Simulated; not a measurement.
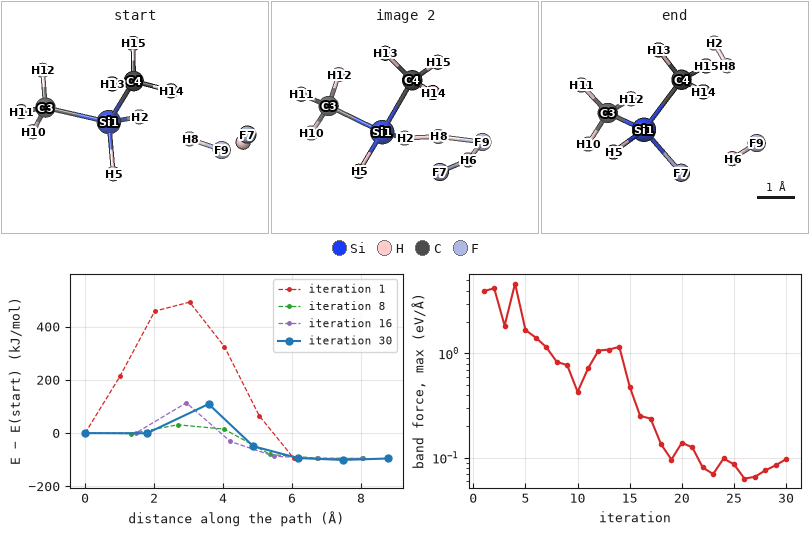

A nudged-elastic-band calculation for C2H10F2Si. Images are numbered from 0 (start) to 6 (end). The plot follows the band through its iterations. The picture is a ball-and-stick view, seen from a free direction.

Level of theory: RKS PBE0-D4/def2-SVP. Set-up: 5 movable images; climbing image.

**How did the profile develop, and is the result final?**

The result isn't final. The band hadn't converged when the run stopped after 30 iterations. The largest component of the band force went from 4 to 0.097 eV/Å. The barrier read from it is provisional, though the highest image hardly moved in the last two iterations. The largest force component is 0.27 eV/Å at the start and 0.66 eV/Å at the end; unless such forces sit on atoms held in place, that end is no minimum, and the barrier measured from it can be far off. The settings are unsound (stiff springs), so the numbers of this run aren't to be trusted. The first iteration put the highest image at 492.3 kJ/mol. Forward barrier 109.3 kJ/mol, backward barrier 204.6 kJ/mol, with image 2 at the top; the reaction energy is −95.3 kJ/mol. Image 5 lies below both ends, at −100.7 kJ/mol, which may mean an intermediate minimum or an end that is no minimum.

The run took 2.4 min on 8 threads of Arm Neoverse V2 (shared host).
